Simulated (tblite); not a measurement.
# Run report: C₇H₁₃NSi, geometry relaxation (part 1 of 4)

C₇H₁₃NSi, computed with GFN2-xTB geometry optimisation, gas phase (tblite 0.8.0).

It belongs to a series of runs on one base structure; here: constitutional isomer.

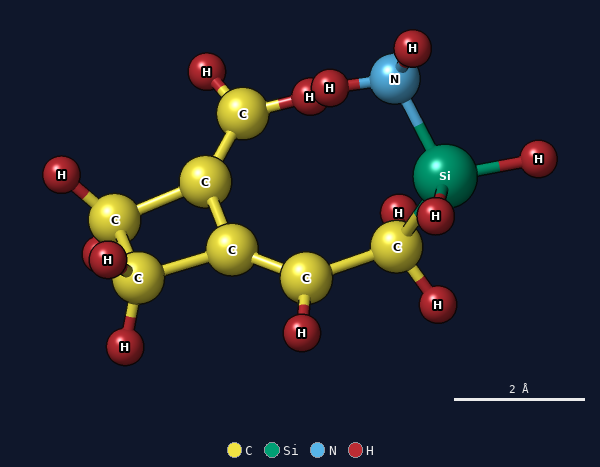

**Figure 1.** The structure as given in the input (ball-and-stick view, seen at a tilt). Bond lengths as drawn: C–C 1.32 to 1.54 Å, C–H 1.08 to 1.11 Å, C–Si 1.86 Å, H–N 1.01 to 1.02 Å, H–Si 1.48 Å and N–Si 1.70 Å.

**Input file**
```
{"job": {"kind": "relax", "xc": "GFN2-xTB", "basis": "xTB"}, "charge": 0, "multiplicity": 1}
C      0.855300     2.057500    -0.021800
C      1.396400     0.878100    -0.279800
C      2.738800     0.473000    -0.873200
C      2.175600    -0.953900    -0.966800
C      1.021400    -0.490900    -0.087600
C      0.044500    -1.162800     0.531900
C     -1.032800    -0.599000     1.414600
Si    -2.716700    -0.494200     0.630800
N     -2.772200     0.663700    -0.611000
H     -0.146600     2.141300     0.418000
H      1.374500     2.971700    -0.266600
H      2.972300     0.911400    -1.848500
H      3.598000     0.588100    -0.212400
H      1.914400    -1.285500    -1.974600
H      2.834900    -1.709500    -0.520300
H      0.061500    -2.245400     0.447500
H     -0.752300     0.389300     1.799900
H     -1.104300    -1.250900     2.304000
H     -3.771100    -0.132100     1.610200
H     -3.082400    -1.778100    -0.011800
H     -1.998500     0.515000    -1.241100
H     -3.621100     0.532400    -1.161900
```

The first line tells a small driver script what to run in tblite; the rest is the geometry in Å.

Launch command:
```bash
OMP_NUM_THREADS=1 python <driver script> task.json out
```

**The program's output**
```
step      E/eV     max force
  0    -713.11567    1.693
  1    -713.23003    0.825
  2    -713.26352    0.540
  3    -713.29275    0.457
  4    -713.31668    0.395
  5    -713.33710    0.392
  6    -713.35963    0.452
  7    -713.38144    0.426
  8    -713.39514    0.297
  9    -713.40211    0.170
 10    -713.40734    0.187
 11    -713.41245    0.265
 12    -713.41661    0.197
 13    -713.41889    0.085
 14    -713.41998    0.077
 15    -713.42110    0.133
 16    -713.42246    0.160
 17    -713.42372    0.115
 18    -713.42455    0.059
 19    -713.42514    0.054
 20    -713.42588    0.077
 21    -713.42690    0.104
 22    -713.42795    0.082
 23    -713.42874    0.052
 24    -713.42935    0.057
 25    -713.43001    0.067
 26    -713.43078    0.063
 27    -713.43145    0.054
 28    -713.43190    0.042
 29    -713.43223    0.042
 30    -713.43262    0.050
 31    -713.43307    0.049
 32    -713.43346    0.036
 33    -713.43373    0.034
 34    -713.43398    0.039
 35    -713.43431    0.049
 36    -713.43476    0.058
 37    -713.43526    0.057
 38    -713.43573    0.045
 39    -713.43615    0.049
 40    -713.43660    0.052
 41    -713.43709    0.060
 42    -713.43762    0.052
 43    -713.43822    0.051
 44    -713.43901    0.067
 45    -713.44004    0.069
 46    -713.44117    0.079
 47    -713.44217    0.069
 48    -713.44302    0.068
 49    -713.44399    0.068
 50    -713.44530    0.077
 51    -713.44693    0.100
 52    -713.44839    0.115
 53    -713.44988    0.121
 54    -713.45124    0.099
 55    -713.45284    0.088
 56    -713.45372    0.087
 57    -713.45477    0.055
 58    -713.45528    0.044
 59    -713.45561    0.040
 60    -713.45584    0.036
 61    -713.45607    0.036
 62    -713.45624    0.023
 63    -713.45636    0.029
 64    -713.45645    0.026
 65    -713.45655    0.029
 66    -713.45666    0.023
 67    -713.45677    0.020
 68    -713.45686    0.027
 69    -713.45697    0.029
 70    -713.45714    0.030
 71    -713.45734    0.031
 72    -713.45753    0.030
 73    -713.45766    0.021
 74    -713.45776    0.018
 75    -713.45785    0.020
 76    -713.45794    0.021
 77    -713.45803    0.021
 78    -713.45813    0.025
 79    -713.45826    0.028
 80    -713.45843    0.036
 81    -713.45863    0.038
 82    -713.45884    0.029
 83    -713.45901    0.027
 84    -713.45913    0.021
 85    -713.45922    0.018
 86    -713.45930    0.021
 87    -713.45938    0.025
 88    -713.45946    0.026
 89    -713.45952    0.017
 90    -713.45956    0.014
 91    -713.45960    0.015
 92    -713.45964    0.015
 93    -713.45967    0.012
 94    -713.45969    0.011
 95    -713.45970    0.010
```

**Trajectory as extended XYZ (Å, eV, eV/Å), 37 of the 96 frames kept, from step=0 to step=95**
```
22
Properties=species:S:1:pos:R:3:forces:R:3 step=0 energy=-713.11567
C     0.8553    2.0575   -0.0218   -0.6040   0.1820   0.2120
C     1.3964    0.8781   -0.2798    0.8720   0.8420   0.5070
C     2.7388    0.4730   -0.8732   -0.4770   0.2770  -0.7830
C     2.1756   -0.9539   -0.9668    0.4540  -0.5570   0.7450
C     1.0214   -0.4909   -0.0876   -0.7880  -1.0740  -0.5350
C     0.0445   -1.1628    0.5319    0.1440   0.2390   0.0990
C    -1.0328   -0.5990    1.4146    1.1970  -0.1730   0.7190
Si   -2.7167   -0.4942    0.6308   -1.2760  -0.9890   0.5110
N    -2.7722    0.6637   -0.6110   -0.2770   0.3220  -1.0120
H    -0.1466    2.1413    0.4180    0.5870   0.0370  -0.3260
H     1.3745    2.9717   -0.2666   -0.1120  -0.0300   0.0390
H     2.9723    0.9114   -1.8485    0.0480   0.1390   0.1750
H     3.5980    0.5881   -0.2124   -0.1900  -0.0220   0.0160
H     1.9144   -1.2855   -1.9746   -0.1150   0.1680   0.1670
H     2.8349   -1.7095   -0.5203   -0.2190  -0.0340  -0.0690
H     0.0615   -2.2454    0.4475   -0.1110   0.0660   0.0210
H    -0.7523    0.3893    1.7999    0.0770  -0.1710  -0.2170
H    -1.1043   -1.2509    2.3040   -0.0420   0.1760  -0.3220
H    -3.7711   -0.1321    1.6102    0.3020  -0.0460  -0.1670
H    -3.0824   -1.7781   -0.0118    0.0770  -0.1840   0.3330
H    -1.9985    0.5150   -1.2411    0.1710   0.3990  -0.2310
H    -3.6211    0.5324   -1.1619    0.2830   0.4340   0.1190
22
Properties=species:S:1:pos:R:3:forces:R:3 step=3 energy=-713.29275
C     0.8493    2.0635   -0.0207    0.1040  -0.0670   0.0060
C     1.4207    0.8923   -0.2506   -0.1020  -0.2100  -0.0050
C     2.7256    0.4769   -0.8909    0.0170  -0.0350   0.0220
C     2.1840   -0.9663   -0.9490   -0.0130   0.0620  -0.0220
C     1.0015   -0.5058   -0.1199   -0.0420   0.1680   0.0860
C     0.0500   -1.1638    0.5404    0.1080   0.0060  -0.0220
C    -1.0014   -0.6041    1.4310   -0.2910   0.0210  -0.2000
Si   -2.7531   -0.5243    0.6388    0.3570   0.0030  -0.1410
N    -2.7719    0.6607   -0.6278   -0.0090  -0.3150  -0.0850
H    -0.1323    2.1447    0.4078   -0.0530   0.0420  -0.0200
H     1.3661    2.9732   -0.2634    0.0020   0.1700   0.0110
H     2.9753    0.9242   -1.8504   -0.0570   0.1140  -0.0140
H     3.5796    0.5872   -0.2195   -0.0570   0.0050  -0.0450
H     1.9105   -1.2767   -1.9582   -0.0230  -0.0200   0.0260
H     2.8324   -1.7229   -0.5152   -0.0550  -0.1090   0.1060
H     0.0528   -2.2432    0.4495   -0.0930  -0.0720   0.0080
H    -0.7430    0.3877    1.7908    0.1420   0.0560  -0.0590
H    -1.1035   -1.2499    2.2992    0.0670  -0.0820   0.1280
H    -3.7627   -0.1321    1.6090   -0.0630   0.0450   0.1240
H    -3.0808   -1.7994    0.0065   -0.0380  -0.4130   0.1920
H    -1.9877    0.5392   -1.2573   -0.0330   0.2870  -0.0340
H    -3.6217    0.5582   -1.1709    0.1330   0.3440  -0.0620
22
Properties=species:S:1:pos:R:3:forces:R:3 step=5 energy=-713.33710
C     0.8569    2.0623   -0.0211   -0.0930   0.1560   0.0960
C     1.4245    0.8879   -0.2352   -0.0780  -0.0160  -0.3680
C     2.7206    0.4759   -0.8964    0.0000   0.0320   0.0440
C     2.1853   -0.9683   -0.9431   -0.0570  -0.0110  -0.0100
C     0.9909   -0.5013   -0.1320    0.1830  -0.1020   0.3310
C     0.0579   -1.1662    0.5445   -0.2020  -0.0400  -0.0110
C    -1.0037   -0.6054    1.4274   -0.0410   0.0050   0.0070
Si   -2.7500   -0.5397    0.6315    0.1060  -0.0770  -0.0490
N    -2.7678    0.6357   -0.6361   -0.0090  -0.1200  -0.1340
H    -0.1297    2.1495    0.4014    0.0010   0.0050  -0.0190
H     1.3606    2.9842   -0.2603    0.0420   0.0100   0.0180
H     2.9725    0.9398   -1.8534   -0.1490  -0.0240   0.1050
H     3.5654    0.5872   -0.2270    0.2130   0.0290   0.0940
H     1.9070   -1.2734   -1.9465   -0.0130  -0.1280  -0.1600
H     2.8275   -1.7385   -0.5040   -0.1780   0.1300   0.0170
H     0.0413   -2.2464    0.4511   -0.0020  -0.0230  -0.0240
H    -0.7280    0.3898    1.7810    0.0060  -0.0860  -0.0750
H    -1.0980   -1.2541    2.3044    0.0580   0.0920  -0.0600
H    -3.7608   -0.1295    1.6158    0.1100  -0.0310  -0.0740
H    -3.0824   -1.8409    0.0318    0.0020  -0.2080   0.2350
H    -1.9824    0.5735   -1.2704   -0.0080   0.1820   0.0270
H    -3.6179    0.5971   -1.1843    0.1120   0.2260   0.0080
22
Properties=species:S:1:pos:R:3:forces:R:3 step=8 energy=-713.39514
C     0.8625    2.0721   -0.0146   -0.0260  -0.1530  -0.0720
C     1.4145    0.8875   -0.2501   -0.0940   0.2490   0.1160
C     2.7156    0.4761   -0.8955    0.0000  -0.0110   0.0550
C     2.1775   -0.9714   -0.9391   -0.0560   0.0050  -0.0190
C     0.9943   -0.5057   -0.1111    0.0330   0.0040  -0.0700
C     0.0489   -1.1742    0.5448   -0.0640  -0.0450  -0.0720
C    -1.0080   -0.6077    1.4226    0.1460  -0.0380  -0.0010
Si   -2.7401   -0.5748    0.6126   -0.2090  -0.0790  -0.0380
N    -2.7589    0.5841   -0.6624    0.0140   0.0730  -0.0310
H    -0.1290    2.1581    0.3917   -0.0550   0.0120   0.0600
H     1.3581    3.0002   -0.2529    0.0700  -0.0910  -0.0040
H     2.9494    0.9588   -1.8464   -0.0540  -0.1230   0.0300
H     3.5681    0.5912   -0.2287    0.0530   0.0150   0.0110
H     1.9002   -1.2848   -1.9453   -0.0090  -0.0640   0.0010
H     2.7995   -1.7459   -0.4846   -0.0190   0.1180  -0.0380
H     0.0242   -2.2547    0.4503    0.0600  -0.0010  -0.0380
H    -0.7065    0.3839    1.7566   -0.1190   0.0180  -0.0220
H    -1.0836   -1.2480    2.3059   -0.0330   0.0880  -0.0140
H    -3.7397   -0.1313    1.6120    0.1860  -0.0820  -0.2160
H    -3.0827   -1.9273    0.1043    0.0710   0.0970   0.1990
H    -1.9715    0.6489   -1.2867    0.1360  -0.0010   0.0680
H    -3.6029    0.6843   -1.2042   -0.0290   0.0100   0.0930
22
Properties=species:S:1:pos:R:3:forces:R:3 step=11 energy=-713.41245
C     0.8541    2.0726   -0.0174   -0.0250  -0.0110   0.0030
C     1.4094    0.8924   -0.2460    0.0230  -0.0900   0.1030
C     2.7135    0.4763   -0.8879   -0.0240   0.0130   0.0010
C     2.1705   -0.9685   -0.9413    0.0210   0.0230   0.0040
C     0.9939   -0.5046   -0.1102   -0.1110   0.0290  -0.0970
C     0.0444   -1.1776    0.5353    0.0400   0.0100   0.0110
C    -1.0038   -0.6104    1.4171   -0.1160   0.0210  -0.0660
Si   -2.7448   -0.5848    0.6019    0.2480   0.0710  -0.0620
N    -2.7539    0.5797   -0.6682    0.0360   0.0250   0.0230
H    -0.1348    2.1611    0.3961   -0.0330   0.0290   0.0180
H     1.3650    2.9927   -0.2518    0.0160  -0.0260  -0.0030
H     2.9386    0.9491   -1.8424   -0.0030  -0.0230  -0.0370
H     3.5745    0.5933   -0.2277   -0.0540  -0.0150  -0.0310
H     1.8978   -1.2943   -1.9463   -0.0040   0.0200   0.0300
H     2.7928   -1.7352   -0.4840    0.0520  -0.0130   0.0220
H     0.0278   -2.2579    0.4450    0.0320  -0.0120  -0.0530
H    -0.7156    0.3852    1.7486   -0.0660   0.0300  -0.0580
H    -1.0839   -1.2385    2.3061   -0.0180   0.0060   0.0050
H    -3.7206   -0.1385    1.5920   -0.0820   0.0370   0.0290
H    -3.0764   -1.9386    0.1389    0.0050  -0.1090   0.0440
H    -1.9568    0.6628   -1.2801    0.0220  -0.0190   0.0700
H    -3.6023    0.7030   -1.1984    0.0410   0.0060   0.0440
22
Properties=species:S:1:pos:R:3:forces:R:3 step=13 energy=-713.41889
C     0.8484    2.0720   -0.0187    0.0110  -0.0120   0.0560
C     1.4083    0.8913   -0.2355   -0.0360  -0.0200  -0.0490
C     2.7098    0.4772   -0.8844   -0.0220   0.0050  -0.0320
C     2.1678   -0.9664   -0.9412    0.0150  -0.0240   0.0200
C     0.9863   -0.5028   -0.1180   -0.0150  -0.0390   0.0100
C     0.0440   -1.1798    0.5317   -0.0170  -0.0050   0.0430
C    -1.0060   -0.6112    1.4110   -0.0030   0.0120   0.0150
Si   -2.7354   -0.5892    0.5923    0.0490   0.0090   0.0220
N    -2.7480    0.5776   -0.6714    0.0370   0.0290   0.0260
H    -0.1394    2.1653    0.3989    0.0020   0.0260  -0.0160
H     1.3693    2.9871   -0.2508   -0.0110  -0.0050   0.0080
H     2.9318    0.9436   -1.8427   -0.0140   0.0240  -0.0230
H     3.5734    0.5935   -0.2298   -0.0190  -0.0140  -0.0080
H     1.8960   -1.2978   -1.9437    0.0170   0.0330  -0.0110
H     2.7918   -1.7311   -0.4811    0.0220  -0.0080   0.0290
H     0.0309   -2.2604    0.4385    0.0110   0.0080  -0.0430
H    -0.7239    0.3878    1.7389   -0.0350   0.0160  -0.0680
H    -1.0851   -1.2324    2.3061   -0.0180   0.0070  -0.0340
H    -3.7136   -0.1403    1.5817   -0.0720   0.0390   0.0170
H    -3.0720   -1.9552    0.1647    0.0180  -0.0650  -0.0070
H    -1.9457    0.6730   -1.2736    0.0000  -0.0110   0.0210
H    -3.5989    0.7177   -1.1934    0.0810  -0.0060   0.0240
22
Properties=species:S:1:pos:R:3:forces:R:3 step=16 energy=-713.42246
C     0.8478    2.0702   -0.0126    0.0040  -0.0010   0.0010
C     1.4027    0.8883   -0.2368   -0.0180   0.0180  -0.0330
C     2.7050    0.4775   -0.8865   -0.0070  -0.0130  -0.0060
C     2.1676   -0.9683   -0.9392   -0.0080  -0.0040  -0.0130
C     0.9820   -0.5058   -0.1203    0.0480   0.0040   0.0190
C     0.0429   -1.1820    0.5339    0.0080  -0.0140  -0.0330
C    -1.0070   -0.6105    1.4090    0.0130  -0.0100  -0.0110
Si   -2.7303   -0.5928    0.5910   -0.1470  -0.0530   0.0350
N    -2.7393    0.5789   -0.6677    0.0420   0.0030   0.0670
H    -0.1417    2.1709    0.3983   -0.0020   0.0060   0.0070
H     1.3697    2.9838   -0.2488    0.0020  -0.0080   0.0180
H     2.9261    0.9445   -1.8457   -0.0220   0.0040   0.0040
H     3.5694    0.5922   -0.2325   -0.0210   0.0130  -0.0090
H     1.8976   -1.2957   -1.9433    0.0230  -0.0110  -0.0060
H     2.7937   -1.7304   -0.4757   -0.0040   0.0120  -0.0010
H     0.0328   -2.2611    0.4303   -0.0180  -0.0160   0.0100
H    -0.7314    0.3925    1.7253    0.0050   0.0280  -0.0190
H    -1.0879   -1.2290    2.3035   -0.0060   0.0050   0.0320
H    -3.7178   -0.1367    1.5770    0.0040  -0.0020  -0.0520
H    -3.0665   -1.9706    0.1778    0.0380   0.0540  -0.0010
H    -1.9382    0.6778   -1.2690    0.0560  -0.0140  -0.0050
H    -3.5876    0.7258   -1.1889    0.0110  -0.0010  -0.0040
22
Properties=species:S:1:pos:R:3:forces:R:3 step=18 energy=-713.42455
C     0.8468    2.0685   -0.0079   -0.0110   0.0110  -0.0400
C     1.3976    0.8866   -0.2408    0.0210   0.0090   0.0220
C     2.7014    0.4771   -0.8886    0.0000   0.0040  -0.0030
C     2.1677   -0.9697   -0.9390    0.0040   0.0150  -0.0200
C     0.9821   -0.5082   -0.1204    0.0100   0.0160  -0.0050
C     0.0424   -1.1838    0.5334   -0.0040  -0.0050  -0.0380
C    -1.0077   -0.6103    1.4071   -0.0290  -0.0110  -0.0190
Si   -2.7346   -0.5956    0.5935   -0.0360  -0.0150   0.0050
N    -2.7306    0.5836   -0.6588    0.0170  -0.0070   0.0130
H    -0.1437    2.1750    0.3991    0.0020  -0.0110   0.0200
H     1.3706    2.9799   -0.2466    0.0120   0.0110   0.0190
H     2.9214    0.9440   -1.8480   -0.0150   0.0000  -0.0010
H     3.5655    0.5920   -0.2345   -0.0210   0.0310  -0.0070
H     1.9011   -1.2946   -1.9446    0.0120  -0.0410   0.0000
H     2.7965   -1.7281   -0.4731   -0.0110   0.0030  -0.0150
H     0.0342   -2.2623    0.4248   -0.0330  -0.0240   0.0420
H    -0.7383    0.3977    1.7150    0.0250  -0.0170  -0.0040
H    -1.0911   -1.2260    2.3032    0.0230   0.0230   0.0390
H    -3.7234   -0.1337    1.5708   -0.0270   0.0000  -0.0150
H    -3.0600   -1.9734    0.1821    0.0070   0.0170  -0.0190
H    -1.9302    0.6749   -1.2638    0.0360  -0.0240   0.0290
H    -3.5780    0.7257   -1.1839    0.0190   0.0140  -0.0030
```

Cost: the GFN2-xTB geometry optimisation behind this (22 atoms in its input) took 1.5 s on one thread of Arm Neoverse N1, with a peak memory of 0.18 GiB. The host was shared with other jobs, which can slow a run.
